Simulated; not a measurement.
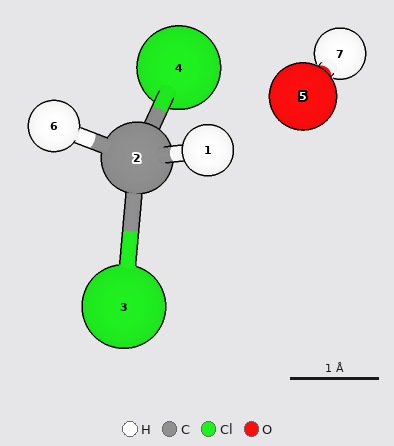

The input geometry (ball-and-stick view, seen at a tilt; atoms are numbered from 1 in the order of the input). Bond lengths as drawn: C–Cl 1.75 to 1.76 Å, C–H 1.10 to 1.15 Å and H–O 0.98 Å.

**Molecular dynamics, with input and output: CH$_{3}$Cl$_{2}$O (part 1 of 4)**

System: CH$_{3}$Cl$_{2}$O, multiplicity 2.
Method: UKS PBE0-D4/def2-SVP.

It belongs to a series of runs on one base structure; here: dynamics from the highest image of the converged band. Figures and captions count atoms from 1; the log counts them from 0 in places.

## The input
```yaml
crystal:
  periodic: [false, false, false]
  atoms:
    - { symbol: H, position_ang: [-0.10144, 0.305407, -0.480823] }
    - { symbol: C, position_ang: [0.556982, -0.466909, 0.058539] }
    - { symbol: Cl, position_ang: [0.537467, -1.941429, -0.885896] }
    - { symbol: Cl, position_ang: [-0.064589, -0.663257, 1.695854] }
    - { symbol: O, position_ang: [-1.001886, 1.483751, -0.660639] }
    - { symbol: H, position_ang: [1.579042, -0.072913, 0.108475] }
    - { symbol: H, position_ang: [-1.505577, 1.355351, 0.16449] }
magnetization:
  spin_polarized: true
  initial_magnetization: 1
basis:
  gaussian: { orbitals: def2-SVP }
hamiltonian:
  xc: pbe0
  dispersion: d4
md:
  timestep: 0.5
  n_steps: 200
  ensemble: nve
  temperature: 300.0
  initial_velocities: maxwell_boltzmann
  seed: 9527
```

Machine: 2 threads of AMD EPYC (Zen 3), 24 GiB of memory available, shared host.

Run as:
```bash
dft run input.yaml --threads 2 --pin off --max-ram 3072MiB --backend cpu --events-out ev --progress --plain --runs-dir out
```

## The program's output
```
Engine: dft, x86_64-unknown-linux-gnu
Functional definition: PBE0
  parameter a = 0.25
  parameter kappa = 0.804
  parameter beta = 0.06672455060314922
  exchange = (1 - a)*pbe_x(kappa = kappa, mu = beta*pi^2/3) + a*exact_x
  correlation = pbe_c(beta = beta)
814 factors; integrals over basis functions are off by at most 3.6e-4 eV
mean field evaluation 1: about -28143.9066 eV, gradient 4.2e1 eV
mean field evaluation 2: about -28001.8099 eV, gradient 1.2e2 eV
mean field evaluation 4: about -28152.1142 eV, gradient 1.2e1 eV
mean field evaluation 8: about -28153.4437 eV, gradient 7.1e-1 eV
mean field evaluation 16: about -28153.4673 eV, gradient 1.5e-2 eV
mean field evaluation 32: about -28153.1323 eV, gradient 4.9e0 eV
mean field -28153.46736309 eV, -1034.6208424880 hartree, gradient 2.0e-5 eV, S^2 0.755391; 2 other end points of the search recorded, 0 dependent functions left out
the calculation of the forces begins
reference -28153.46738199 eV, -1034.6208431824 hartree; 26, 25 occupied and 53, 54 virtual orbitals, 814 factors
md step     0: t =     0.00 fs  T =   300.0 K  F+E_penalty+E_count = -28153.57973759 eV  E_kin = 0.193890 eV  conserved = -28153.38584759 eV  (74 SCF iters)
these checks for a lower state are left out or cut short: starts, cluster_reference, orbital_swaps, neighbouring_geometries, increment
814 factors; integrals over basis functions are off by at most 3.7e-4 eV
mean field -28153.46497476 eV, -1034.6207547184 hartree, gradient 1.3e-5 eV, S^2 0.755336; 0 other end points of the search recorded, 0 dependent functions left out
the calculation of the forces begins
reference -28153.46499373 eV, -1034.6207554154 hartree; 26, 25 occupied and 53, 54 virtual orbitals, 814 factors
md step     1: t =     0.50 fs  T =   296.5 K  F+E_penalty+E_count = -28153.57741429 eV  E_kin = 0.191609 eV  conserved = -28153.38580561 eV  (47 SCF iters)
[... from here on the SCF iterations and repeated set-up lines of each step are left out, up to the last step ...]
md step     2: t =     1.00 fs  T =   286.2 K  F+E_penalty+E_count = -28153.57064623 eV  E_kin = 0.184939 eV  conserved = -28153.38570739 eV  (47 SCF iters)
md step     3: t =     1.50 fs  T =   271.4 K  F+E_penalty+E_count = -28153.56096120 eV  E_kin = 0.175375 eV  conserved = -28153.38558663 eV  (49 SCF iters)
md step     4: t =     2.00 fs  T =   255.0 K  F+E_penalty+E_count = -28153.55026588 eV  E_kin = 0.164791 eV  conserved = -28153.38547521 eV  (48 SCF iters)
md step     5: t =     2.50 fs  T =   239.7 K  F+E_penalty+E_count = -28153.54032991 eV  E_kin = 0.154932 eV  conserved = -28153.38539806 eV  (49 SCF iters)
md step     6: t =     3.00 fs  T =   227.5 K  F+E_penalty+E_count = -28153.53238441 eV  E_kin = 0.147015 eV  conserved = -28153.38536939 eV  (49 SCF iters)
md step     7: t =     3.50 fs  T =   218.9 K  F+E_penalty+E_count = -28153.52688954 eV  E_kin = 0.141497 eV  conserved = -28153.38539234 eV  (50 SCF iters)
md step     8: t =     4.00 fs  T =   213.6 K  F+E_penalty+E_count = -28153.52348402 eV  E_kin = 0.138025 eV  conserved = -28153.38545889 eV  (49 SCF iters)
md step     9: t =     4.50 fs  T =   209.8 K  F+E_penalty+E_count = -28153.52112092 eV  E_kin = 0.135571 eV  conserved = -28153.38554973 eV  (49 SCF iters)
md step    10: t =     5.00 fs  T =   205.4 K  F+E_penalty+E_count = -28153.51838660 eV  E_kin = 0.132751 eV  conserved = -28153.38563556 eV  (47 SCF iters)
md step    11: t =     5.50 fs  T =   198.5 K  F+E_penalty+E_count = -28153.51397353 eV  E_kin = 0.128291 eV  conserved = -28153.38568211 eV  (48 SCF iters)
md step    12: t =     6.00 fs  T =   188.1 K  F+E_penalty+E_count = -28153.50721803 eV  E_kin = 0.121557 eV  conserved = -28153.38566086 eV  (48 SCF iters)
md step    13: t =     6.50 fs  T =   174.8 K  F+E_penalty+E_count = -28153.49852908 eV  E_kin = 0.112965 eV  conserved = -28153.38556419 eV  (48 SCF iters)
md step    14: t =     7.00 fs  T =   161.0 K  F+E_penalty+E_count = -28153.48947741 eV  E_kin = 0.104059 eV  conserved = -28153.38541800 eV  (49 SCF iters)
md step    15: t =     7.50 fs  T =   150.2 K  F+E_penalty+E_count = -28153.48236949 eV  E_kin = 0.097090 eV  conserved = -28153.38527943 eV  (49 SCF iters)
md step    16: t =     8.00 fs  T =   145.7 K  F+E_penalty+E_count = -28153.47935867 eV  E_kin = 0.094145 eV  conserved = -28153.38521336 eV  (50 SCF iters)
md step    17: t =     8.50 fs  T =   148.9 K  F+E_penalty+E_count = -28153.48145907 eV  E_kin = 0.096202 eV  conserved = -28153.38525687 eV  (50 SCF iters)
md step    18: t =     9.00 fs  T =   158.7 K  F+E_penalty+E_count = -28153.48799125 eV  E_kin = 0.102595 eV  conserved = -28153.38539585 eV  (49 SCF iters)
md step    19: t =     9.50 fs  T =   172.1 K  F+E_penalty+E_count = -28153.49680103 eV  E_kin = 0.111229 eV  conserved = -28153.38557241 eV  (50 SCF iters)
md step    20: t =    10.00 fs  T =   184.8 K  F+E_penalty+E_count = -28153.50513955 eV  E_kin = 0.119422 eV  conserved = -28153.38571763 eV  (89 SCF iters)
md step    21: t =    10.50 fs  T =   193.3 K  F+E_penalty+E_count = -28153.51072165 eV  E_kin = 0.124937 eV  conserved = -28153.38578497 eV  (87 SCF iters)
md step    22: t =    11.00 fs  T =   196.0 K  F+E_penalty+E_count = -28153.51245815 eV  E_kin = 0.126693 eV  conserved = -28153.38576494 eV  (91 SCF iters)
md step    23: t =    11.50 fs  T =   193.3 K  F+E_penalty+E_count = -28153.51062865 eV  E_kin = 0.124950 eV  conserved = -28153.38567839 eV  (51 SCF iters)
md step    24: t =    12.00 fs  T =   187.2 K  F+E_penalty+E_count = -28153.50657351 eV  E_kin = 0.121012 eV  conserved = -28153.38556143 eV  (51 SCF iters)
md step    25: t =    12.50 fs  T =   180.5 K  F+E_penalty+E_count = -28153.50213701 eV  E_kin = 0.116687 eV  conserved = -28153.38545015 eV  (51 SCF iters)
md step    26: t =    13.00 fs  T =   176.0 K  F+E_penalty+E_count = -28153.49909183 eV  E_kin = 0.113720 eV  conserved = -28153.38537233 eV  (49 SCF iters)
md step    27: t =    13.50 fs  T =   175.4 K  F+E_penalty+E_count = -28153.49868540 eV  E_kin = 0.113341 eV  conserved = -28153.38534441 eV  (79 SCF iters)
md step    28: t =    14.00 fs  T =   179.5 K  F+E_penalty+E_count = -28153.50136613 eV  E_kin = 0.115995 eV  conserved = -28153.38537130 eV  (50 SCF iters)
md step    29: t =    14.50 fs  T =   187.6 K  F+E_penalty+E_count = -28153.50669967 eV  E_kin = 0.121253 eV  conserved = -28153.38544681 eV  (51 SCF iters)
md step    30: t =    15.00 fs  T =   197.9 K  F+E_penalty+E_count = -28153.51347175 eV  E_kin = 0.127918 eV  conserved = -28153.38555363 eV  (53 SCF iters)
md step    31: t =    15.50 fs  T =   207.8 K  F+E_penalty+E_count = -28153.51997394 eV  E_kin = 0.134310 eV  conserved = -28153.38566351 eV  (52 SCF iters)
md step    32: t =    16.00 fs  T =   214.6 K  F+E_penalty+E_count = -28153.52445838 eV  E_kin = 0.138716 eV  conserved = -28153.38574190 eV  (57 SCF iters)
md step    33: t =    16.50 fs  T =   216.5 K  F+E_penalty+E_count = -28153.52569461 eV  E_kin = 0.139940 eV  conserved = -28153.38575479 eV  (53 SCF iters)
md step    34: t =    17.00 fs  T =   213.2 K  F+E_penalty+E_count = -28153.52348958 eV  E_kin = 0.137805 eV  conserved = -28153.38568479 eV  (53 SCF iters)
md step    35: t =    17.50 fs  T =   206.4 K  F+E_penalty+E_count = -28153.51893861 eV  E_kin = 0.133393 eV  conserved = -28153.38554587 eV  (55 SCF iters)
md step    36: t =    18.00 fs  T =   199.3 K  F+E_penalty+E_count = -28153.51418867 eV  E_kin = 0.128801 eV  conserved = -28153.38538751 eV  (57 SCF iters)
md step    37: t =    18.50 fs  T =   195.6 K  F+E_penalty+E_count = -28153.51166996 eV  E_kin = 0.126393 eV  conserved = -28153.38527716 eV  (90 SCF iters)
md step    38: t =    19.00 fs  T =   197.7 K  F+E_penalty+E_count = -28153.51306965 eV  E_kin = 0.127804 eV  conserved = -28153.38526557 eV  (89 SCF iters)
md step    39: t =    19.50 fs  T =   206.1 K  F+E_penalty+E_count = -28153.51856605 eV  E_kin = 0.133209 eV  conserved = -28153.38535681 eV  (58 SCF iters)
md step    40: t =    20.00 fs  T =   218.6 K  F+E_penalty+E_count = -28153.52676278 eV  E_kin = 0.141256 eV  conserved = -28153.38550633 eV  (59 SCF iters)
md step    41: t =    20.50 fs  T =   231.6 K  F+E_penalty+E_count = -28153.53535305 eV  E_kin = 0.149704 eV  conserved = -28153.38564862 eV  (60 SCF iters)
md step    42: t =    21.00 fs  T =   242.0 K  F+E_penalty+E_count = -28153.54211271 eV  E_kin = 0.156381 eV  conserved = -28153.38573218 eV  (60 SCF iters)
md step    43: t =    21.50 fs  T =   247.5 K  F+E_penalty+E_count = -28153.54570082 eV  E_kin = 0.159962 eV  conserved = -28153.38573901 eV  (61 SCF iters)
md step    44: t =    22.00 fs  T =   248.0 K  F+E_penalty+E_count = -28153.54596266 eV  E_kin = 0.160280 eV  conserved = -28153.38568245 eV  (62 SCF iters)
md step    45: t =    22.50 fs  T =   244.7 K  F+E_penalty+E_count = -28153.54374811 eV  E_kin = 0.158155 eV  conserved = -28153.38559283 eV  (59 SCF iters)
md step    46: t =    23.00 fs  T =   239.7 K  F+E_penalty+E_count = -28153.54045123 eV  E_kin = 0.154948 eV  conserved = -28153.38550277 eV  (61 SCF iters)
md step    47: t =    23.50 fs  T =   235.3 K  F+E_penalty+E_count = -28153.53749630 eV  E_kin = 0.152058 eV  conserved = -28153.38543815 eV  (63 SCF iters)
md step    48: t =    24.00 fs  T =   232.9 K  F+E_penalty+E_count = -28153.53591821 eV  E_kin = 0.150503 eV  conserved = -28153.38541480 eV  (93 SCF iters)
md step    49: t =    24.50 fs  T =   233.1 K  F+E_penalty+E_count = -28153.53610026 eV  E_kin = 0.150662 eV  conserved = -28153.38543809 eV  (93 SCF iters)
md step    50: t =    25.00 fs  T =   235.5 K  F+E_penalty+E_count = -28153.53768353 eV  E_kin = 0.152180 eV  conserved = -28153.38550311 eV  (93 SCF iters)
md step    51: t =    25.50 fs  T =   238.4 K  F+E_penalty+E_count = -28153.53964902 eV  E_kin = 0.154055 eV  conserved = -28153.38559442 eV  (95 SCF iters)
md step    52: t =    26.00 fs  T =   239.7 K  F+E_penalty+E_count = -28153.54057261 eV  E_kin = 0.154886 eV  conserved = -28153.38568648 eV  (79 SCF iters)
md step    53: t =    26.50 fs  T =   237.2 K  F+E_penalty+E_count = -28153.53903801 eV  E_kin = 0.153291 eV  conserved = -28153.38574717 eV  (95 SCF iters)
md step    54: t =    27.00 fs  T =   229.6 K  F+E_penalty+E_count = -28153.53414420 eV  E_kin = 0.148398 eV  conserved = -28153.38574635 eV  (95 SCF iters)
md step    55: t =    27.50 fs  T =   217.1 K  F+E_penalty+E_count = -28153.52596496 eV  E_kin = 0.140296 eV  conserved = -28153.38566936 eV  (96 SCF iters)
md step    56: t =    28.00 fs  T =   201.5 K  F+E_penalty+E_count = -28153.51575167 eV  E_kin = 0.130220 eV  conserved = -28153.38553132 eV  (94 SCF iters)
md step    57: t =    28.50 fs  T =   186.1 K  F+E_penalty+E_count = -28153.50568531 eV  E_kin = 0.120308 eV  conserved = -28153.38537750 eV  (95 SCF iters)
md step    58: t =    29.00 fs  T =   174.7 K  F+E_penalty+E_count = -28153.49816617 eV  E_kin = 0.112898 eV  conserved = -28153.38526791 eV  (97 SCF iters)
md step    59: t =    29.50 fs  T =   169.7 K  F+E_penalty+E_count = -28153.49489665 eV  E_kin = 0.109650 eV  conserved = -28153.38524659 eV  (94 SCF iters)
md step    60: t =    30.00 fs  T =   171.6 K  F+E_penalty+E_count = -28153.49621510 eV  E_kin = 0.110899 eV  conserved = -28153.38531649 eV  (98 SCF iters)
md step    61: t =    30.50 fs  T =   178.9 K  F+E_penalty+E_count = -28153.50104815 eV  E_kin = 0.115609 eV  conserved = -28153.38543902 eV  (91 SCF iters)
md step    62: t =    31.00 fs  T =   188.7 K  F+E_penalty+E_count = -28153.50749107 eV  E_kin = 0.121933 eV  conserved = -28153.38555773 eV  (92 SCF iters)
md step    63: t =    31.50 fs  T =   198.1 K  F+E_penalty+E_count = -28153.51366727 eV  E_kin = 0.128039 eV  conserved = -28153.38562820 eV  (60 SCF iters)
md step    64: t =    32.00 fs  T =   205.5 K  F+E_penalty+E_count = -28153.51842194 eV  E_kin = 0.132787 eV  conserved = -28153.38563452 eV  (62 SCF iters)
md step    65: t =    32.50 fs  T =   210.4 K  F+E_penalty+E_count = -28153.52159094 eV  E_kin = 0.136003 eV  conserved = -28153.38558770 eV  (59 SCF iters)
md step    66: t =    33.00 fs  T =   214.0 K  F+E_penalty+E_count = -28153.52385240 eV  E_kin = 0.138339 eV  conserved = -28153.38551377 eV  (57 SCF iters)
md step    67: t =    33.50 fs  T =   218.0 K  F+E_penalty+E_count = -28153.52633259 eV  E_kin = 0.140891 eV  conserved = -28153.38544124 eV  (56 SCF iters)
md step    68: t =    34.00 fs  T =   224.0 K  F+E_penalty+E_count = -28153.53015705 eV  E_kin = 0.144764 eV  conserved = -28153.38539334 eV  (58 SCF iters)
md step    69: t =    34.50 fs  T =   233.2 K  F+E_penalty+E_count = -28153.53607628 eV  E_kin = 0.150692 eV  conserved = -28153.38538458 eV  (59 SCF iters)
md step    70: t =    35.00 fs  T =   245.7 K  F+E_penalty+E_count = -28153.54422676 eV  E_kin = 0.158807 eV  conserved = -28153.38542003 eV  (61 SCF iters)
md step    71: t =    35.50 fs  T =   260.8 K  F+E_penalty+E_count = -28153.55404764 eV  E_kin = 0.168553 eV  conserved = -28153.38549490 eV  (60 SCF iters)
md step    72: t =    36.00 fs  T =   276.6 K  F+E_penalty+E_count = -28153.56436128 eV  E_kin = 0.178767 eV  conserved = -28153.38559410 eV  (61 SCF iters)
md step    73: t =    36.50 fs  T =   290.8 K  F+E_penalty+E_count = -28153.57362132 eV  E_kin = 0.187929 eV  conserved = -28153.38569271 eV  (93 SCF iters)
md step    74: t =    37.00 fs  T =   301.0 K  F+E_penalty+E_count = -28153.58031310 eV  E_kin = 0.194553 eV  conserved = -28153.38575971 eV  (98 SCF iters)
md step    75: t =    37.50 fs  T =   305.9 K  F+E_penalty+E_count = -28153.58343977 eV  E_kin = 0.197673 eV  conserved = -28153.38576688 eV  (61 SCF iters)
md step    76: t =    38.00 fs  T =   305.2 K  F+E_penalty+E_count = -28153.58295013 eV  E_kin = 0.197248 eV  conserved = -28153.38570229 eV  (99 SCF iters)
md step    77: t =    38.50 fs  T =   300.7 K  F+E_penalty+E_count = -28153.57990038 eV  E_kin = 0.194317 eV  conserved = -28153.38558299 eV  (105 SCF iters)
md step    78: t =    39.00 fs  T =   295.1 K  F+E_penalty+E_count = -28153.57617693 eV  E_kin = 0.190715 eV  conserved = -28153.38546158 eV  (107 SCF iters)
md step    79: t =    39.50 fs  T =   291.5 K  F+E_penalty+E_count = -28153.57375132 eV  E_kin = 0.188368 eV  conserved = -28153.38538315 eV  (102 SCF iters)
md step    80: t =    40.00 fs  T =   291.6 K  F+E_penalty+E_count = -28153.57385060 eV  E_kin = 0.188461 eV  conserved = -28153.38538983 eV  (61 SCF iters)
md step    81: t =    40.50 fs  T =   295.4 K  F+E_penalty+E_count = -28153.57639398 eV  E_kin = 0.190921 eV  conserved = -28153.38547319 eV  (99 SCF iters)
md step    82: t =    41.00 fs  T =   301.0 K  F+E_penalty+E_count = -28153.58012548 eV  E_kin = 0.194540 eV  conserved = -28153.38558502 eV  (102 SCF iters)
md step    83: t =    41.50 fs  T =   305.8 K  F+E_penalty+E_count = -28153.58333481 eV  E_kin = 0.197667 eV  conserved = -28153.38566752 eV  (104 SCF iters)
md step    84: t =    42.00 fs  T =   308.0 K  F+E_penalty+E_count = -28153.58473141 eV  E_kin = 0.199046 eV  conserved = -28153.38568568 eV  (103 SCF iters)
md step    85: t =    42.50 fs  T =   306.9 K  F+E_penalty+E_count = -28153.58399082 eV  E_kin = 0.198351 eV  conserved = -28153.38564027 eV  (103 SCF iters)
md step    86: t =    43.00 fs  T =   303.6 K  F+E_penalty+E_count = -28153.58176596 eV  E_kin = 0.196207 eV  conserved = -28153.38555880 eV  (102 SCF iters)
md step    87: t =    43.50 fs  T =   299.9 K  F+E_penalty+E_count = -28153.57928484 eV  E_kin = 0.193809 eV  conserved = -28153.38547606 eV  (100 SCF iters)
md step    88: t =    44.00 fs  T =   297.7 K  F+E_penalty+E_count = -28153.57782020 eV  E_kin = 0.192402 eV  conserved = -28153.38541823 eV  (71 SCF iters)
md step    89: t =    44.50 fs  T =   298.4 K  F+E_penalty+E_count = -28153.57827524 eV  E_kin = 0.192878 eV  conserved = -28153.38539709 eV  (97 SCF iters)
md step    90: t =    45.00 fs  T =   302.6 K  F+E_penalty+E_count = -28153.58098491 eV  E_kin = 0.195572 eV  conserved = -28153.38541253 eV  (102 SCF iters)
md step    91: t =    45.50 fs  T =   309.8 K  F+E_penalty+E_count = -28153.58570540 eV  E_kin = 0.200248 eV  conserved = -28153.38545785 eV  (102 SCF iters)
md step    92: t =    46.00 fs  T =   319.0 K  F+E_penalty+E_count = -28153.59171719 eV  E_kin = 0.206194 eV  conserved = -28153.38552313 eV  (99 SCF iters)
md step    93: t =    46.50 fs  T =   328.6 K  F+E_penalty+E_count = -28153.59798895 eV  E_kin = 0.212393 eV  conserved = -28153.38559555 eV  (107 SCF iters)
md step    94: t =    47.00 fs  T =   336.9 K  F+E_penalty+E_count = -28153.60339225 eV  E_kin = 0.217734 eV  conserved = -28153.38565843 eV  (96 SCF iters)
md step    95: t =    47.50 fs  T =   342.4 K  F+E_penalty+E_count = -28153.60697251 eV  E_kin = 0.221280 eV  conserved = -28153.38569243 eV  (97 SCF iters)
md step    96: t =    48.00 fs  T =   344.4 K  F+E_penalty+E_count = -28153.60824934 eV  E_kin = 0.222568 eV  conserved = -28153.38568143 eV  (99 SCF iters)
md step    97: t =    48.50 fs  T =   343.2 K  F+E_penalty+E_count = -28153.60745282 eV  E_kin = 0.221831 eV  conserved = -28153.38562214 eV  (100 SCF iters)
md step    98: t =    49.00 fs  T =   340.4 K  F+E_penalty+E_count = -28153.60555100 eV  E_kin = 0.220019 eV  conserved = -28153.38553205 eV  (101 SCF iters)
md step    99: t =    49.50 fs  T =   338.1 K  F+E_penalty+E_count = -28153.60395917 eV  E_kin = 0.218511 eV  conserved = -28153.38544791 eV  (105 SCF iters)
md step   100: t =    50.00 fs  T =   338.2 K  F+E_penalty+E_count = -28153.60397137 eV  E_kin = 0.218562 eV  conserved = -28153.38540909 eV  (70 SCF iters)
md step   101: t =    50.50 fs  T =   341.5 K  F+E_penalty+E_count = -28153.60616309 eV  E_kin = 0.220728 eV  conserved = -28153.38543512 eV  (103 SCF iters)
md step   102: t =    51.00 fs  T =   347.5 K  F+E_penalty+E_count = -28153.61010266 eV  E_kin = 0.224591 eV  conserved = -28153.38551214 eV  (102 SCF iters)
md step   103: t =    51.50 fs  T =   354.3 K  F+E_penalty+E_count = -28153.61456697 eV  E_kin = 0.228966 eV  conserved = -28153.38560048 eV  (97 SCF iters)
md step   104: t =    52.00 fs  T =   359.7 K  F+E_penalty+E_count = -28153.61814621 eV  E_kin = 0.232488 eV  conserved = -28153.38565838 eV  (100 SCF iters)
md step   105: t =    52.50 fs  T =   362.4 K  F+E_penalty+E_count = -28153.61988650 eV  E_kin = 0.234222 eV  conserved = -28153.38566427 eV  (69 SCF iters)
```

The PBE0-D4/def2-SVP dynamics run behind this (7 atoms in its input) took 14 min of wall time on 2 threads of AMD EPYC 7B13 (Zen 3). The machine was shared, so the time is rough. The program was a development build.
